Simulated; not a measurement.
Cd2Sb3As

The calculation's input:

```
crystal:
  lattice:
    - [4.0960874422, -2.4e-09, 0.0]
    - [-2.048043719, 3.5473157822, 0.0]
    - [0.0, 0.0, 10.6103351941]
  atoms:
    - { symbol: Cd, position: [0.6666666667, 0.3333333333, 0.8636172964] }
    - { symbol: Cd, position: [0.3333333333, 0.6666666667, 0.1363827036] }
    - { symbol: Sb, position: [0.6666666667, 0.3333333333, 0.3232512554] }
    - { symbol: Sb, position: [0.3333333333, 0.6666666667, 0.6767487446] }
    - { symbol: Sb, position: [0.0, 0.0, 0.5] }
    - { symbol: As, position: [0.0, 0.0, 0.0] }
kpoints:
  mp_grid: { grid: [12, 12, 4] }
  band_path:
    path:
      - [0.0, 0.0, 0.0]
      - [0.5, 0.0, 0.0]
      - [0.3333333333, 0.3333333333, 0.0]
      - [0.0, 0.0, 0.5]
      - [0.5, 0.0, 0.5]
      - [0.3333333333, 0.3333333333, 0.5]
    npoints: 1
hamiltonian:
  xc: r2scan
  dispersion: rvv10
scf:
  occupations: { method: fermi_dirac, width: 0.03 }
  n_extra_bands: 5
output:
  forces: true
  stress: true
  eigenvalues: true
  write_density: true
  write_potential: true
  elf: true
  volumetric_format: npy
```

Run with:

```sh
dft run input.yaml --threads 2 --pin off --max-ram 2211MiB --backend cpu --events-out ev --progress --plain --runs-dir out
```

Below, planes, directions and counts refer to the conventional cell (a = 4.10 Å, b = 4.10 Å, c = 10.61 Å, α = 90.00°, β = 90.00°, γ = 120.00°).

Space group P-3m1; a cell that goes back to a database of computed crystals (as listed there, or changed since), not necessarily the ambient phase; started from the Eu2H3Cl-164 prototype, which need not be the ambient phase.

The calculation used an electronic-structure code, DFT, r2SCAN+rVV10, plane waves, PAW.

Predict the valence pseudo-density and electron localisation function between the atoms.

Cd–As (2.77 Å): the density is about 0.29 e/Å³ at the midpoint; the ELF is about 0.35 at the midpoint and 0.15 at its lowest between the atoms.
Sb–Sb (3.02 Å): ρ is about 0.29 e/Å³ halfway; the ELF peaks at about 0.60 between the atoms.
Cd–Sb (3.09 Å): the density is about 0.21 e/Å³ at the midpoint; the ELF is about 0.40 at the midpoint: no localised pair shows between them.

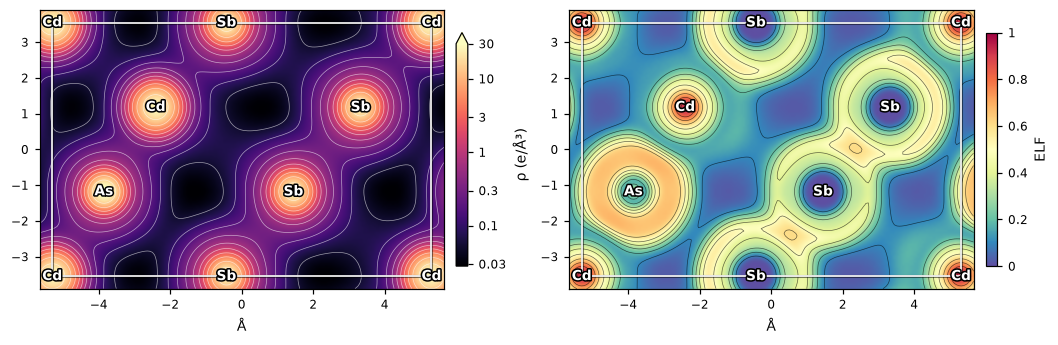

Computed valence pseudo-density and electron localisation function on the (110) plane of the conventional cell, in this order. 

The density is the valence pseudo-density of a PAW calculation; it isn't the true density close to the nuclei.

Timing: the r2SCAN+rVV10 single point behind this (6 atoms in its input) took 53 s (wall time) on 2 threads of Arm Neoverse V2, with a peak memory of 1.2 GiB. The host was shared, and the program was a development build.
